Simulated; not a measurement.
# Which axis? Three views of ZrPbO₃

ZrPbO₃ in the tetragonal space group I4/mcm; a = 5.720 Å and c = 8.303 Å. The picture shows the structure after relaxing cell and atoms with LDA.

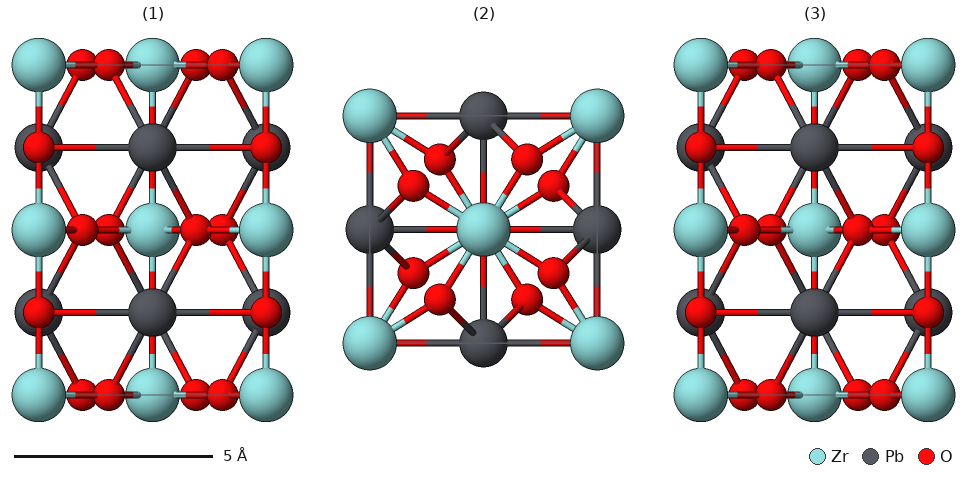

## Questions

1. Which panel looks down c?

## Answers

1. Panel (2). Down c the outline of a tetragonal cell is a square, 5.72 Å on a side. The other two show rectangles of 5.72 by 8.30 Å.

Atoms that lie behind one another merge in such a view: the 45 balls drawn show at 27 places down a, 27 places down b and 17 places down c.

The structure was constructed for the calculation and doesn't come from an experiment.

Cost of the run (cell relaxation, LDA, ZrPbO3, 10 atoms, k-mesh 8×8×8, cutoff 420 eV): 66 s of wall time on 4 threads of Arm Neoverse V1, shared host.
